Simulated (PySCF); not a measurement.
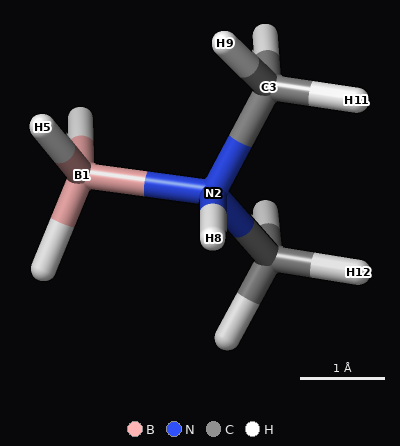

Fig. 1: The input geometry (stick view, seen at a tilt; atoms are numbered from 1 in the order of the input).

**Run report: C$_{2}$H$_{10}$BN, NMR shielding calculation**

The run: NMR shielding calculation of C$_{2}$H$_{10}$BN, SMILES [BH3-][NH+](C)C. Method and program: GIAO BLYP/pcSseg-2 NMR shielding, non-relativistic, gas phase (PySCF 2.14.0).

The geometry comes from this level: PBE0-D3(BJ)/def2-SVP. Figures and captions count atoms from 1; the log counts them from 0 in places.

## Input
```
{"job": {"kind": "nmr", "xc": "BLYP", "basis": "pcSseg-2", "pop": false}, "charge": 0, "multiplicity": 1}
B     -0.042938     1.430941    -0.639973
N      0.055021     0.053907     0.228547
C      1.208987    -0.760021    -0.167817
C     -1.197032    -0.709359     0.187521
H      1.020017     2.013765    -0.455385
H     -0.201389     1.076584    -1.804334
H     -1.006154     2.040521    -0.188624
H      0.203959     0.365313     1.189954
H      2.117447    -0.151552    -0.086167
H      1.082521    -1.049207    -1.219480
H      1.297403    -1.663118     0.456599
H     -1.132982    -1.619031     0.805432
H     -2.015149    -0.069540     0.538763
H     -1.398606    -0.985450    -0.855886
```

The first line tells a small driver script what to run in PySCF; the rest is the geometry in Å.

Hardware: 1 CPU thread, shared host.

Launched with:
```bash
OMP_NUM_THREADS=1 python <driver script> task.json out
```

## Output
```
coarse grid: 10520 points
cycle   1  E = -161.6897526628  dE = -1.789e-02  |g| = 5.220e-01  |ddm| = 2.149e+00
cycle   2  E = -161.6246599370  dE =  6.509e-02  |g| = 6.871e-01  |ddm| = 1.310e+00
cycle   3  E = -161.7769879770  dE = -1.523e-01  |g| = 6.928e-02  |ddm| = 8.302e-01
cycle   4  E = -161.7779147625  dE = -9.268e-04  |g| = 4.291e-02  |ddm| = 8.243e-02
cycle   5  E = -161.7782912591  dE = -3.765e-04  |g| = 1.101e-02  |ddm| = 2.572e-02
cycle   6  E = -161.7783126983  dE = -2.144e-05  |g| = 2.609e-03  |ddm| = 7.761e-03
cycle   7  E = -161.7783144111  dE = -1.713e-06  |g| = 5.300e-04  |ddm| = 2.254e-03
final grid: 98336 points
cycle   8  E = -161.7916896769  dE = -1.561e-04  |g| = 8.738e-03  |ddm| = 7.276e-02
cycle   9  E = -161.7916632828  dE =  2.639e-05  |g| = 1.331e-02  |ddm| = 1.355e-02
cycle  10  E = -161.7917079964  dE = -4.471e-05  |g| = 1.358e-03  |ddm| = 8.926e-03
cycle  11  E = -161.7917083034  dE = -3.069e-07  |g| = 6.313e-04  |ddm| = 9.549e-04
cycle  12  E = -161.7917083781  dE = -7.477e-08  |g| = 1.119e-04  |ddm| = 3.169e-04
cycle  13  E = -161.7917083806  dE = -2.479e-09  |g| = 2.983e-05  |ddm| = 1.111e-04
cycle  14  E = -161.7917083809  dE = -2.905e-10  |g| = 6.886e-06  |ddm| = 3.814e-05
```

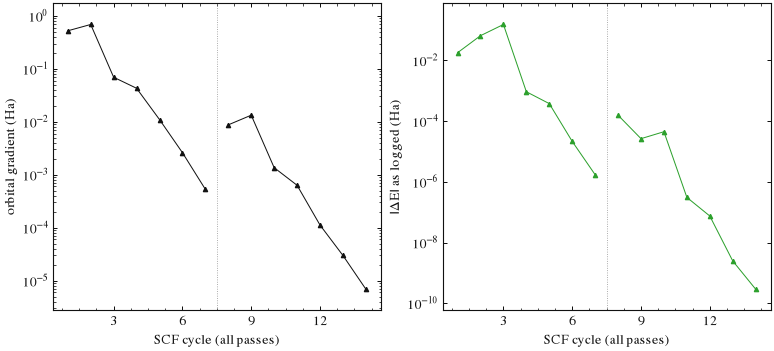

Fig. 2: Convergence of the self-consistent field: orbital gradient and size of the energy change against the SCF cycle. The dotted line marks the change from a coarse to the final integration grid. The first 7 cycles use a coarse grid, the final grid takes over at cycle 8, and the field converges after 14 cycles in all.

```
converged SCF energy = -161.7917083809

GIAO shielding tensors (ppm)
atom      isotropic    diamagn.    paramagn.     s11        s22        s33       span
  0 B      107.680     185.086     -77.406     87.599     92.889    142.551     54.952
  1 N      192.254     307.629    -115.375    180.446    183.778    212.537     32.091
  2 C      126.899     240.482    -113.583     96.889    108.442    175.365     78.477
  3 C      126.848     240.621    -113.773     96.548    108.684    175.313     78.765
  4 H       29.262      30.243      -0.982     26.882     27.179     33.725      6.843
  5 H       29.523      30.188      -0.666     26.900     28.134     33.534      6.634
  6 H       29.269      30.249      -0.980     26.875     27.202     33.731      6.856
  7 H       28.318      31.886      -3.569     23.712     24.266     36.974     13.262
  8 H       28.425      29.527      -1.102     24.656     26.987     33.631      8.975
  9 H       29.024      29.904      -0.880     26.635     27.505     32.931      6.297
 10 H       29.088      29.925      -0.837     25.355     26.699     35.210      9.855
 11 H       29.092      29.986      -0.894     25.359     26.715     35.200      9.841
 12 H       28.432      29.606      -1.173     24.673     26.970     33.654      8.982
 13 H       29.019      29.954      -0.935     26.609     27.511     32.937      6.329
```

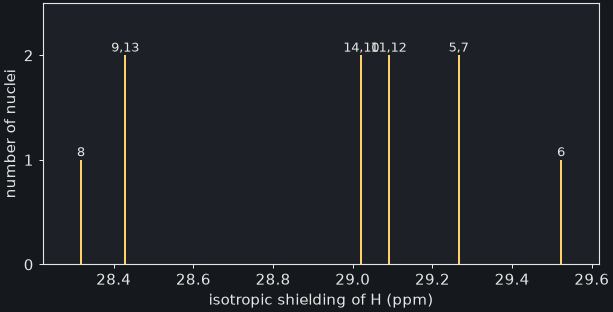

Fig. 3: Isotropic shieldings of the hydrogen nuclei in this fixed geometry, labelled by atom number; shielding grows to the right, so chemical shift grows to the left. The least shielded is H8 (28.3 ppm), the most shielded H6 (29.5 ppm).

## Key numbers

| quantity | value |
| --- | --- |
| outcome | converged |
| total energy | −161.791708 hartree |
| HOMO | −6.27 eV |
| LUMO | −0.73 eV |
| dipole moment | 5.12 D |
| isotropic shielding, B | 107.7 ppm |
| isotropic shielding, N | 192.3 ppm |
| isotropic shielding, C | 126.8 to 126.9 ppm |
| isotropic shielding, H | 28.3 to 29.5 ppm |
| wall time | 43 s |
| peak memory | 0.86 GiB |

Hardware used: one thread of Arm Neoverse V2. The machine was shared with other jobs.
